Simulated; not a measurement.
# SnMo: from a guess to a relaxed structure, part 2 of 2

Aim: relax a trial structure of SnMo and see where it ends.

DFT PBE, scalar-relativistic, plane waves, PAW. The steps go on from the part before.

**5. Final relaxation**

The end of the coarse run is made exact in the group found at a tolerance of 0.06 Å and reduced to its primitive cell.

input.yaml

```yaml
crystal:
  lattice:
    - [2.9630709007, 0.0, 0.0]
    - [-1.4815354503, 2.5660946732, 0.0]
    - [0.0, 0.0, 5.5719130728]
  atoms:
    - { symbol: Sn, position: [0.0, 0.0, 0.5] }
    - { symbol: Mo, position: [0.0, 0.0, 0.0], spin: 0.29 }
basis:
  ecutwfc: 420
kpoints:
  mp_grid: { grid: [24, 24, 10] }
hamiltonian:
  xc: pbe
scf:
  occupations: { method: gaussian, width: 0.1 }
output:
  forces: true
  stress: true
  eigenvalues: true
  populations: true
  write_density: true
  write_potential: true
  elf: true
  volumetric_format: npy
magnetization:
  spin_polarized: true
relax:
  adjacent_minimum: "off"
  f_tol: 0.01
  max_steps: 80
  cell: { stress_tol: 0.05 }
```

Launch:

```console
dft run input.yaml --threads 1 --pin off --max-ram 2560MiB --backend cpu --events-out ev --progress --plain --runs-dir out
```

What it wrote (excerpt; [...] marks lines left out):

```text
Warning: RAYON_NUM_THREADS=1 ignored (pool sized by the plan → 1); use --threads N
[...]
Pseudopotentials: kind: paw
Pseudopotential: Sn, paw, valence charge 14, recommended cutoff 420 eV (normal), Sn.paw
Pseudopotential: Mo, paw, valence charge 14, recommended cutoff 420 eV (normal), Mo.paw
Functional definition: PBE
[...]
Crystal: 2 atoms, lattice volume = 42.366 Å³
Basis set: ecut = 420 eV, 835 PW (Γ), exchange–correlation on 40×40×80 points (8 copies of the dense FFT grid, shifted against one another)
Bands: 19, of which v1, the nominal top of the filled ones, is band 14 counted from 1 (13 counted from 0)
Symmetry: 24 space group operations
Space group: P6/mmm (ITA 191), of the structure as read, at distance tolerance 3.5e-5 Å
Magnetic group: BNS 191.233 (UNI 1463), of the structure as read, at distance tolerance 3.5e-5 Å
k-points: 366 of 5760
[...]
Starting moments: Σ|m| = 0.29 μB on 1 of 2 sites
[...]
WARN: the starting moments were not kept: the SCF closed with an absolute magnetisation of 4.3e-6 μB, where they sum to 0.29 μB in size (1 site). That is at most 0.1 of that sum. Measured as dr2_m measures the in/out step, that magnetisation stands 3.7e-12 eV from none, at or under the [...]
       -0.020972      -0.000000       0.000000
        0.000000      -0.020972       0.000000
        0.000000       0.000000       0.040589
  P = ⅓ Tr σ = -0.0005 GPa (-0.005 kbar)
--- Band table (eV; the first three rows and the last of 732) ---
  k-point 0 ↑: bands = ["-46.0980", "-20.2984", "-19.7280", "-19.7280", "-7.0746", "-7.0746", "-7.0660", "-6.6712", "-6.6712", "3.0783", "10.6977", "10.8781", "14.5274", "14.5274", "15.1461", "16.4715", "16.4715", "24.6267", "25.7814"]
[...]
--- Relaxed structure (4 steps of the walk, 4 accepted, 1 SCFs on fresh bases) ---
  F+E_penalty+E_count = -10978.12867763 eV   max|allowed force component| = 4.930e-32 eV/Å   (the final SCF, on the basis selected at the relaxed cell)
  cell:  # Å, volume = 42.1942 Å³
    - [2.9436024046740794, -2.867783201322095e-11, 0.0]
    - [-1.471801202312204, 2.549234461103053, 0.0]
    - [0.0, 0.0, 5.6229465254277775]
  atoms:
    - { symbol: Sn, position: [-2.085431050298786e-37, -5.863512304353342e-37, 0.49999999999999994] }
    - { symbol: Mo, position: [2.085431050298786e-37, 5.863512304353342e-37, 0.0] }
--- Löwdin populations: 2 sites ---
  site symbol       q [e]    m [muB]
     0     Sn     13.9408     0.0000
     1     Mo     13.9487     0.0000
  spilling = 0.003947 (of n_electrons = 28.000000)
```

Run time: 4 min. Hardware: 1 thread of Arm Neoverse V1, shared host; peak memory 0.71 GiB.

The steps of the relaxation:

| step | E - E(step 1) (eV/cell) | largest force component (eV/Å) | pressure (GPa) | volume (Å³) |
| --- | --- | --- | --- | --- |
| 1 | 0.0000 | 0.0000 | -0.39 | 42.37 |
| 2 | -0.0027 | 0.0000 | 0.99 | 41.84 |
| 3 | -0.0033 | 0.0000 | -0.64 | 42.44 |
| 4 | -0.0040 | 0.0000 | 0.00 | 42.19 |
| 5 | -0.0039 | 0.0000 | 0.00 | 42.19 |

Step 1 is the start. Step 5 repeats the geometry before it on a plane-wave basis chosen anew for that cell, so its energy need not be comparable with the rows above.

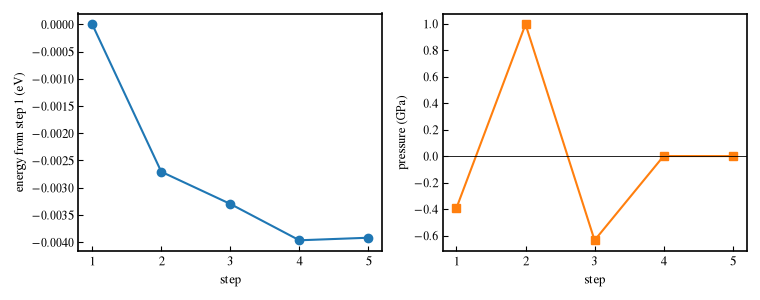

Energy and pressure along the relaxation.

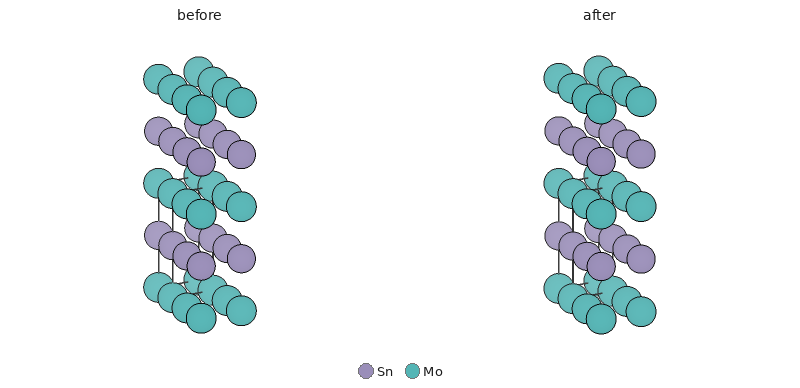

Before and after, at one scale. The change is too small to see at this scale.

|  | before | after | change |
| --- | --- | --- | --- |
| a (Å) | 2.963 | 2.944 | -0.7 % |
| b (Å) | 2.963 | 2.944 | -0.7 % |
| c (Å) | 5.572 | 5.623 | +0.9 % |
| volume (Å³/atom) | 21.18 | 21.10 | -0.4 % |
| shortest distance (Å) | 2.786 | 2.811 | +0.9 % |
| space group (0.01 Å) | P6/mmm | P6/mmm | same |

Forces and stress were held to the start's 24 operations: a distortion of lower symmetry was not tested.

By site:

```tsv
atom	Löwdin electrons
Sn1	13.94
Mo2	13.95
```

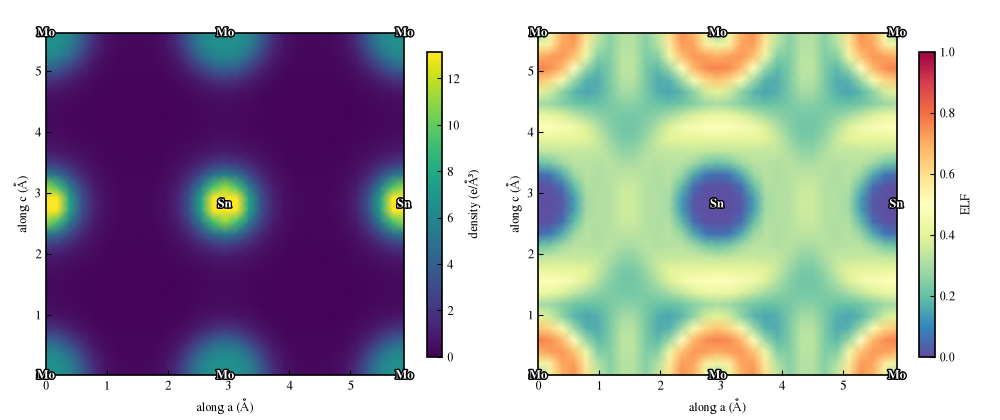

Density (left) and ELF (right) in a lattice plane of the grid's cell (edges 2.94 and 5.62 Å, at 0.000 of the third edge), which holds Sn and Mo. Only atoms in the plane are labelled; the density scale stops at 13.16 e/Å³. Both are smooth fields of the valence electrons: close to the nuclei they are not physical.

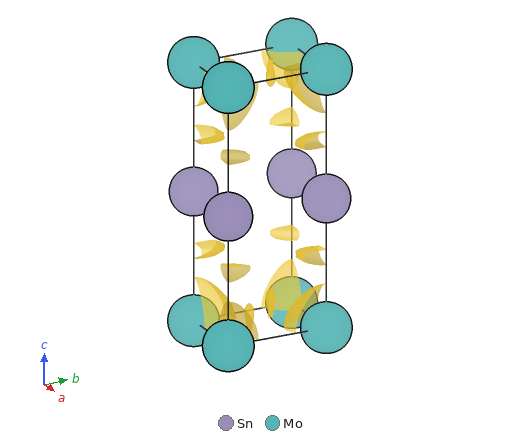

Surface of ELF = 0.43, drawn in one cell.

Outside the cores ELF peaks at 0.49 on the Sn–Mo line, 1.3 Å from Sn.

**6. A further run, with the input changed**

input.yaml

```yaml
crystal:
  lattice:
    - [2.9436024047, 0.0, 0.0]
    - [-1.4718012023, 2.5492344611, 0.0]
    - [0.0, 0.0, 5.6229465254]
  atoms:
    - { symbol: Sn, position: [0.0, 0.0, 0.5] }
    - { symbol: Mo, position: [0.0, 0.0, 0.0], spin: 0.29 }
basis:
  ecutwfc: "80 eV"
kpoints:
  mp_grid: { grid: [24, 24, 10] }
hamiltonian:
  xc: pbe
scf:
  occupations: { method: gaussian, width: 0.1 }
  max_iter: 80
output:
  forces: true
  eigenvalues: true
  stress: true
magnetization:
  spin_polarized: true
```

Launch:

```console
dft run input.yaml --threads 1 --pin off --max-ram 2560MiB --backend cpu --events-out ev --progress --plain --runs-dir out
```

What it wrote (excerpt; [...] marks lines left out):

```text
Warning: basis.ecutwfc = 80 eV is below the records' recommended 420 eV, and the density's cutoff is lower with it unless basis.ecutrho_ratio is high enough to keep the records' density cutoff: compare with a run at a higher cutoff
Warning: RAYON_NUM_THREADS=1 ignored (pool sized by the plan → 1); use --threads N
[...]
[... 4 set-up lines as earlier in the session ...]
[...]
Crystal: 2 atoms, lattice volume = 42.194 Å³
Basis set: ecut = 80 eV, 69 PW (Γ), exchange–correlation on 18×18×36 points (8 copies of the dense FFT grid, shifted against one another)
Bands: 19, of which v1, the nominal top of the filled ones, is band 14 counted from 1 (13 counted from 0)
[... 2 set-up lines as earlier in the session ...]
Magnetic group: BNS 191.233 (UNI 1463), of the structure as read, at distance tolerance 3.5e-5 Å
k-points: 366 of 5760
[...]
Starting moments: Σ|m| = 0.29 μB on 1 of 2 sites
[...]
WARN: the starting moments were not kept: the SCF closed with an absolute magnetisation of 2.4e-6 μB, where they sum to 0.29 μB in size (1 site). That is at most 0.1 of that sum. Measured as dr2_m measures the in/out step, that magnetisation stands 9.3e-13 eV from none, at or under the [...]
SCF converged after 15 iterations
Magnetization: 0.0000 μB (14.0000 up, 14.0000 down)
Absolute magnetization: 0.0000 μB (∫|ρ↑−ρ↓|, with the PAW one-centre terms)
Spin contamination: 0.0000 ħ² per cell (⟨S²⟩ above its minimum at these occupations)
Per-site moments (μB) at R_I (Å): [(9.158506523739158e-7, 1.15973272086375), (-5.609044943346611e-7, 1.15973272086375)]
Free energy (F): -10460.867726 eV
[...]
E sigma→0 (E₀):  -10460.863275 eV
Entropy (-TS):   -0.008902 eV (-4.451 meV/atom)
Fermi energy:    15.264003 eV
[...]
--- Forces (eV/Å), atoms counted from 1 ---
  atom   1  Sn     0.00000000     0.00000000     0.00000000
  atom   2  Mo     0.00000000     0.00000000     0.00000000
[...]
--- Stress (GPa, compression-positive) ---
     -143.853513      -0.000000       0.000000
        0.000000    -143.853513       0.000000
        0.000000       0.000000    -266.604595
  P = ⅓ Tr σ = -184.7705 GPa (-1847.705 kbar)
--- Band table (eV; the first three rows and the last of 732) ---
  k-point 0 ↑: bands = ["-68.0386", "-28.5017", "-26.4986", "-26.4986", "1.1075", "4.2981", "7.7025", "7.7025", "7.8168", "7.8168", "8.1037", "11.4079", "15.2152", "16.0550", "16.0550", "18.0804", "18.0804", "23.0616", "23.0616"]
[...]
```

It took 18 s on 1 thread of Arm Neoverse V1, shared host; peak memory 0.35 GiB.

**7. Can this result be trusted?**

The run converged and reported no error, with warnings (cutoff below recommended, seeded moment not kept). It gives a pressure of -185 GPa, far from the sound run.

In the input, basis.ecutwfc is 80 eV. With so few plane waves the basis is incomplete by a wide margin. The potentials' recommended cutoff is 420 eV.

To undo it: set basis.ecutwfc to 420.

```tsv
run	ending	energy change	pressure (GPa)	gap (eV)	force (eV/Å)	cycles	time
step 5	converged	0	0.0	0.00	0.00	-	4 min
altered	converged	+258.63 eV/atom	-184.8	0.00	0.00	15	18 s
```

Changing the cutoff moves the energy by +258.63 eV/atom, and the pressure goes from 0.0 to -184.8 GPa. The lower cutoff gives the higher energy: the smaller basis describes the state less well. The log warns that the cutoff is under what these potentials recommend, so the shift is basis error.

**8. Summary of results**

The summary covers parts 1 to 2. Changes of volume or cell count from the first structure of part 1.

| quantity | value |
| --- | --- |
| symmetry at the end (tolerance 0.05 Å) | space group P6/mmm (No. 191) |
| conventional cell | a = 2.944 Å, b = 2.944 Å, c = 5.623 Å, α = 90.00°, β = 90.00°, γ = 120.00° |
| volume | 21.10 Å³/atom |
| energy over the elements, grey Sn | +1.06 eV/atom |
| gap on the mesh | none (metal) |

The space group P6/mmm (No. 191) is kept, and the volume per atom shrinks by 17.5 % from the first guess. The formation energy is positive, so the separate elements lie lower. No finished test with a distortion of lower symmetry is shown, so the end may be a saddle point. Other magnetic orders were not searched.
